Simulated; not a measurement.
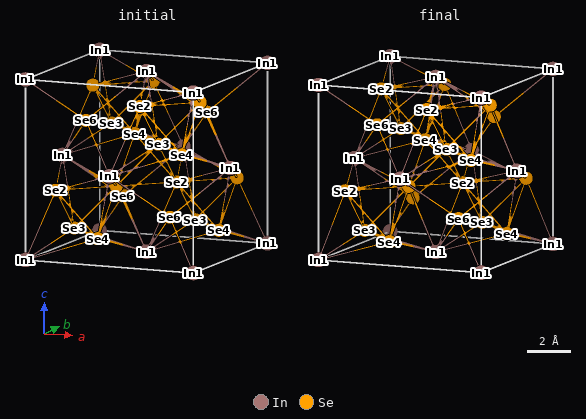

The structure of solid InSe5 (a generated structure, set up in F-43m) (coarse preliminary run) before (left) and after (right) a relaxation, at one scale.

Style: ball-and-stick. Shown: the conventional cell (4 times the calculation's cell), slightly off an axis. Lengths and directions refer to the drawn axes.

Computed with DFT PBE, scalar-relativistic, plane waves, PAW. Set-up: plane-wave cutoff 420 eV; k-point mesh 4 × 4 × 4; occupations gaussian; smearing width 0.1 eV; no spin polarisation; cell and atoms relaxed; force threshold 0.04 eV/Å; at most 70 steps.

### What changed between the two?

Over 4 accepted moves (5 points after the start) the energy falls by 68.6 meV per atom. The largest force component goes from 0.093 to 0.024 eV/Å. Pressure: −4.34 GPa at the start and −0.10 GPa at the end. The SCF was repeated once at an unchanged geometry on a basis and grid sized afresh for the cell, which shifted the energy by 0.2 meV per atom at most. The largest moves relative to the cell, 0.15 Å, are those of Se atoms. In stays in place. The volume changes by −8.9 %, with a = b = c 8.643 → 8.378 Å (−3.1 %). Some distances before and after: Se–Se 3.056 → 2.712 Å, Se–Se 3.056 → 3.212 Å, In–Se 3.743 → 3.628 Å, In–Se 3.583 → 3.503 Å. The space group stays F-43m (No. 216).

Cost: the PBE cell relaxation behind this (6 atoms in its input) needed 44 s on one thread of Arm Neoverse V1, with a peak memory of 0.4 GiB. Command: `dft run input.yaml --threads 1 --pin off --max-ram 2560MiB --backend cpu --events-out ev --progress --plain --runs-dir out`. The host was shared with other jobs. The program was a development build.
